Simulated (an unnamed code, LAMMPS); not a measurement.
# Glassy 63SiO2-14B2O3-11Na2O-11CaO (mol %) (111 atoms): a single point, part 2 of 2

What does DFT give for glassy 63SiO2-14B2O3-11Na2O-11CaO (mol %) (111 atoms) as built?

unnamed code; Kohn-Sham DFT, PBEsol, PAW (set soft_2), plane waves.

The cell: 22 Si, 10 B, 8 Na, 4 Ca and 67 O. The quench rate of 30 K/ps far exceeds what a furnace or splat quench reaches. The starting topology of bonds comes from the classical model. The Brillouin zone is sampled at Γ only, in a cell whose shortest periodic width is 11 Å.

So far. Step 3 (Plane-wave single point): Between -26 and -10 eV lie 214 more states.

### Step 3. Plane-wave single point (continued)

The levels nearest the highest filled one (over half full), pooled over k-points and spins:

```
level less the highest filled one (eV)  occupation
                                -0.337           2
                                -0.316           2
                                -0.294           2
                                -0.134           2
                               -0.0716           2
                                     0           2
                                  2.99           0
                                  3.89           0
                                  4.14           0
                                  4.52           0
                                  4.58           0
                                  4.73           0
```

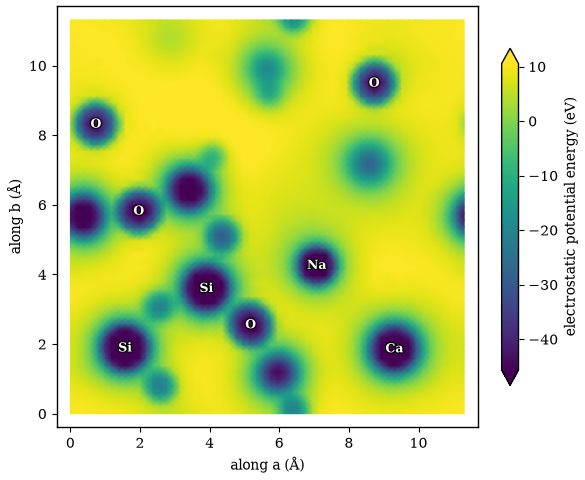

Electrostatic potential energy in the ab plane at fractional z = 0.399, with atoms of Si and Na and Ca and O within 0.2 Å of it. With pseudopotentials it is smooth inside the atoms' cores, unlike the true potential. The map starts off the cell's origin, so that atoms lie inside it.

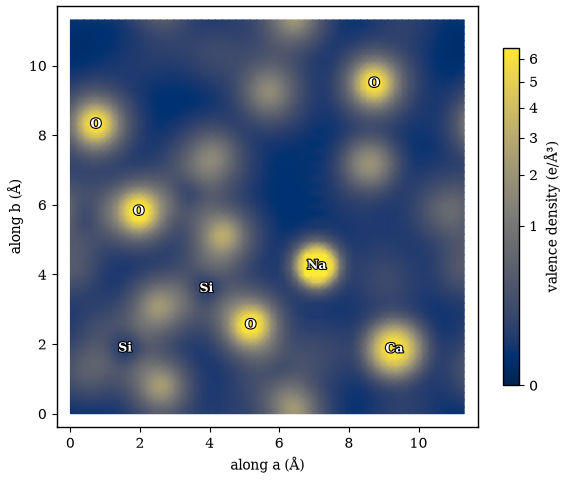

Valence density in the ab plane at fractional z = 0.399, with atoms of Si and Na and Ca and O within 0.2 Å of it. It is the smooth field of the valence electrons, not physical close to the nuclei. The map starts off the cell's origin, so that atoms lie inside it. The colour scale is stretched toward low values.

Mean Löwdin charges: B +0.57, Ca +1.77, Na +0.81, O -0.74, Si +1.70 e (they miss 1.2 % of the electrons, so they add up to more than the cell's charge).

### Step 4. Local order

These statistics describe the geometry on which the runs were made.

Density 2.46 g/cm³, 13.04 Å³ an atom.

g(r), total and by pair (bins of 0.2 Å):

```
r (Å)  total   O-O   O-Si   O-B  O-Na  O-Ca  Si-Si
 1.30   0.50  0.00   0.00  4.58  0.00  0.00   0.00
 1.50   1.56  0.00   2.06  9.73  0.00  0.00   0.00
 1.70   2.59  0.00  10.81  0.00  0.00  0.00   0.00
 1.90   0.00  0.00   0.00  0.00  0.00  0.00   0.00
 2.10   0.00  0.00   0.00  0.00  0.00  0.00   0.00
 2.30   0.56  0.83   0.00  0.16  0.98  3.25   0.00
 2.50   1.16  2.21   0.00  0.00  2.25  3.19   0.00
 2.70   1.66  3.65   0.05  0.12  0.91  1.79   0.00
 2.90   0.90  0.83   0.41  0.20  1.54  0.75   2.52
 3.10   0.95  0.94   0.73  0.18  1.00  0.68   3.12
 3.30   0.94  0.77   0.93  1.47  0.50  0.58   0.90
 3.50   0.92  0.58   1.21  1.54  0.61  0.88   0.19
 3.70   1.14  0.68   1.65  2.19  0.55  0.79   0.53
 3.90   1.08  0.54   1.93  1.52  0.71  0.58   1.58
 4.10   1.01  0.65   1.40  1.38  1.08  1.27   1.29
 4.30   1.06  0.89   1.44  0.70  1.22  0.58   1.41
 4.50   0.94  1.19   0.74  0.42  1.33  1.48   0.60
 4.70   1.01  1.37   0.55  0.62  1.21  1.77   0.87
 4.90   1.05  1.48   0.67  0.61  1.17  0.89   0.79
 5.10   0.96  1.31   0.61  0.56  0.91  1.07   0.91
 5.30   0.97  1.10   0.86  0.86  1.15  0.76   1.60
 5.50   0.95  0.73   1.14  1.20  0.85  0.65   1.41
```

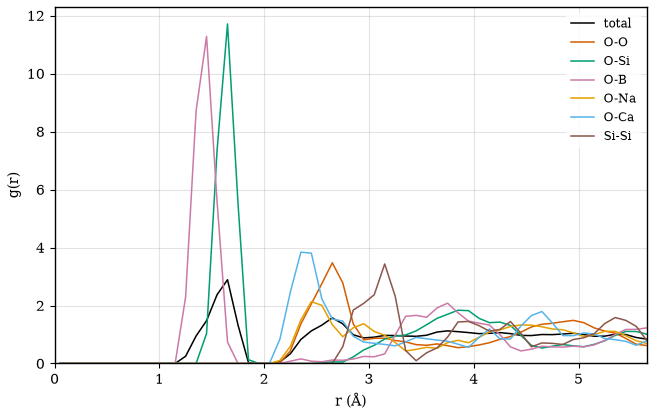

Pair distribution functions, lightly smoothed.

Bonds by pair of elements; cutoffs follow the first minimum of g(r), held within bounds set by covalent radii, and pairs that aren't listed don't count as bonded:

```
pair A-B  cutoff (Å)  bonds  mean length (Å)  spread (Å)  shortest (Å)  B about A  A about B
    O-Si        2.08     88             1.63       0.033          1.55       1.31          4
     O-B        1.83     34             1.43       0.046          1.34      0.507        3.4
    O-Na        2.73     23             2.50       0.106          2.29      0.343       2.88
    O-Ca        2.88     24             2.48       0.163          2.25      0.358          6
```

The cutoffs for O-Na and O-Ca fall short of the minimum of g(r), so counts run low and odd coordinations can be artefacts.

How many atoms have how many bonded neighbours:

```
element  mean  1   2   3   4  5  6  7
      B   3.4  0   0   6   4  0  0  0
     Ca     6  0   0   0   0  1  2  1
     Na  2.88  1   2   2   3  0  0  0
      O  2.52  0  38  23   6  0  0  0
     Si     4  0   0   0  22  0  0  0
```

Bond angles, per cent of each kind in bins of 5°:

```
angle (°)  O-Si-O  O-Ca-O  O-B-O  B-O-Si  O-Na-O
    50–55     0.0     4.9    0.0     0.0     0.0
    55–60     0.0     6.6    0.0     0.0     3.9
    60–65     0.0     3.3    0.0     0.0     7.7
    65–70     0.0     6.6    0.0     0.0     0.0
    70–75     0.0     4.9    0.0     0.0     7.7
    75–80     0.0     4.9    0.0     0.0     3.9
    80–85     0.0     6.6    0.0     0.0     0.0
    85–90     0.0     3.3    0.0     0.0    11.5
    90–95     0.0     1.6    0.0     0.0     7.7
   95–100     3.0     1.6    2.4     0.0     0.0
  100–105    19.7     9.8    7.1     0.0     7.7
  105–110    31.8     6.6   16.7     0.0     7.7
  110–115    28.8     8.2   31.0     3.7     0.0
  115–120    15.2     8.2   28.6     3.7     0.0
  120–125     1.5     3.3    9.5     3.7     7.7
  125–130     0.0     6.6    4.8    22.2     7.7
  130–135     0.0     3.3    0.0    14.8     3.9
  135–140     0.0     0.0    0.0     0.0     3.9
  140–145     0.0     1.6    0.0     7.4     3.9
  145–150     0.0     0.0    0.0     7.4     7.7
  150–155     0.0     0.0    0.0    18.5     0.0
  155–160     0.0     1.6    0.0     3.7     0.0
  160–165     0.0     3.3    0.0    14.8     0.0
  165–170     0.0     0.0    0.0     0.0     3.9
  170–175     0.0     3.3    0.0     0.0     3.9
```

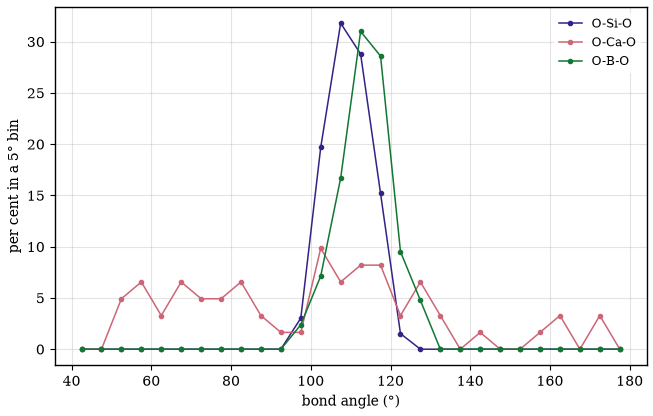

Distributions of the most common bond angles.

Bond angles (no mean is given where the spread exceeds 20°):

```
 angle  count  mean (°)  spread (°)
O-Si-O    132       109         5.2
O-Ca-O     61         -           -
 O-B-O     42       114         6.3
B-O-Si     27       141        14.5
O-Na-O     26         -           -
```

Oxygen atoms by the number of network formers (Si, P, Ge, B, Al, As, Ga) bound to them:

```
network formers bound to O  O atoms  per cent
                         0        0         0
                         1       12      17.9
                         2       55      82.1
```

Network units: each former by its oxygen neighbours and how many of them bridge to another former:

```
former  O neighbours  bridging O  atoms
    Si             4           2      1
    Si             4           3      7
    Si             4           4     14
     B             3           2      3
     B             3           3      3
     B             4           4      4
```

Bond length by coordination (bonds to H left out):

```
element  coordination  atoms  mean bond length (Å)
      B             3      6                  1.40
      B             4      4                  1.47
     Ca             5      1                  2.56
     Ca             6      2                  2.44
     Ca             7      1                  2.49
     Na             1      1                  2.46
     Na             2      2                  2.57
     Na             3      2                  2.51
     Na             4      3                  2.46
      O             2     38                  1.63
      O             3     23                  1.94
      O             4      6                  2.15
```

Rings of the network by King's shortest-path rule, up to 12 atoms, one path for each pair of neighbours; H, halogens, alkali and alkaline-earth atoms are left out, and the last column divides by all other atoms, bonded or not:

```
ring size (atoms)  rings  per network atom
                6      1              0.01
                8      5             0.051
               10      3              0.03
               12      6             0.061
```

First main peaks of g(r), for some of the pairs, lie near 2.7 Å (O-O), 1.6 Å (O-Si), 1.4 Å (O-B), 2.5 Å (O-Na), 2.4 Å (O-Ca) and 3.2 Å (Si-Si). The O-Si-O angle averages 109° with a spread of 5°. 82 % of the oxygens bridge two formers (Si and B) and 18 % are non-bridging. The commonest Si unit has 4 oxygens, 4 of them shared with other formers (14 of 22 atoms). Rings of 12 atoms are the most common (40 % of those counted); sizes run from 6 to 12, where the search stops.

Local excerpt of 15 atoms (numbers count through the whole input) about O99, whose charge lies farthest from its element's mean; x, y, z are measured from there.

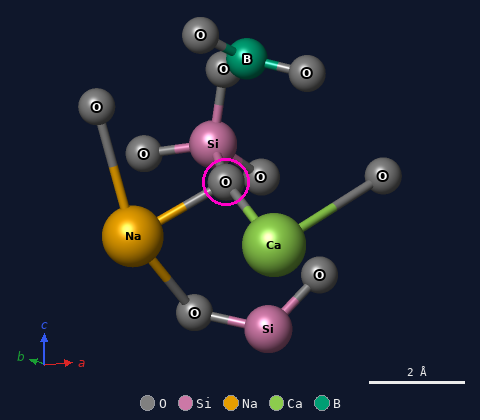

The atoms of the table, within 3.4 Å (arrows a, b, c point along x, y, z); some may hide others; the central atom is ringed.

```
atom      x      y      z  distance (Å)  bonds  Löwdin charge (e)     Fx     Fy  Fz (eV/Å)
 O99   0.00   0.00   0.00          0.00      3              -1.01  -0.19  -0.28      -0.18
 Si8   0.33   1.49   0.59          1.64      4               1.62   0.07  -2.50      -1.16
Na37  -1.98   0.39  -1.10          2.30      3               0.76   0.62  -0.72       1.10
Ca41   0.25  -2.01  -1.09          2.30      6               1.79  -1.23   0.20       2.53
 O93   0.49   1.26   2.21          2.59      2              -0.61   0.66   0.01       0.73
 O91   1.66   2.00  -0.25          2.61      2              -0.79   0.62   0.63       0.40
 B28   0.44  -0.07   2.62          2.66      3               0.65  -1.21   1.85      -0.71
O108  -0.80   2.55   0.32          2.70      3              -1.01  -1.77   1.19      -1.05
O100   1.48  -0.88   2.35          2.92      2              -0.54  -0.30  -1.21       0.26
 O45  -0.28   1.05  -2.90          3.10      4              -0.97  -0.20  -0.21      -0.16
 O68   2.28   0.32  -2.15          3.15      2              -0.77  -0.28  -0.31      -0.35
 O65  -2.78   0.45   1.71          3.29      2              -0.96  -0.01  -0.07       0.17
 O52   3.04  -1.32   0.14          3.32      2              -0.77  -0.34  -0.95      -0.25
 O66  -0.77  -0.44   3.23          3.35      3              -0.61   1.32  -1.18       0.72
Si20   1.02   0.13  -3.21          3.37      4               1.64  -0.44   1.75       0.63
```

The column of bonds counts only the pairs O-Si within 2.08 Å, O-B within 1.83 Å, O-Na within 2.73 Å, O-Ca within 2.88 Å; other neighbours, such as metal atoms beside each other in a compound, aren't counted, and periodic images can show an atom twice.

### Step 5. What came out

```yaml
free_energy_per_atom: -647.4711 eV/atom
pressure: -2.621 GPa
r_m_s_force_component: 0.9881 eV/Å
spacing_of_highest_filled_and_lowest_empty_level: 2.986 eV
wall_time_of_the_1_dft_run: 25 s
```

Filled and empty levels are parted by 2.99 eV (at Γ alone); a semilocal functional tends to put such gaps too low. In a disordered cell it changes from sample to sample, and tail or defect levels can set it. 82 % of the oxygens bridge two formers (Si and B) and 18 % are non-bridging.

What to keep in mind: The force components of 0.99 eV/Å r.m.s. hold both thermal displacement and the mismatch between the potential that made the cell and DFT. The stress is far from hydrostatic: its diagonal is -4.1, -3.4, -0.4 GPa, compression counted positive. The pressure of -2.6 GPa is that of one thermal frame, in which the classical model's bond lengths enter as well as the volume, without the kinetic term.

Measured cost of this study's runs, whether or not they are used above (Na8Ca4Si22B10O67, 111 atoms), on shared hosts:

| program | run | level | k-mesh | cutoff | hardware | wall time |
| --- | --- | --- | --- | --- | --- | --- |
| unnamed code | SCF and DOS | PBEsol | 1×1×1 | 420 eV | 8 threads of AMD EPYC 7R43 (Zen 3) | 25 s |

[Logs are printed without paths, hosts, clocks, repeated set-up lines and the standing remarks that a program may print on its own settings, such as how far it seeks lower states.]

[Hosts, paths, dates, database ids (printed as entryN), source tags and the programs' standing remarks are cut or masked in the printed files.]
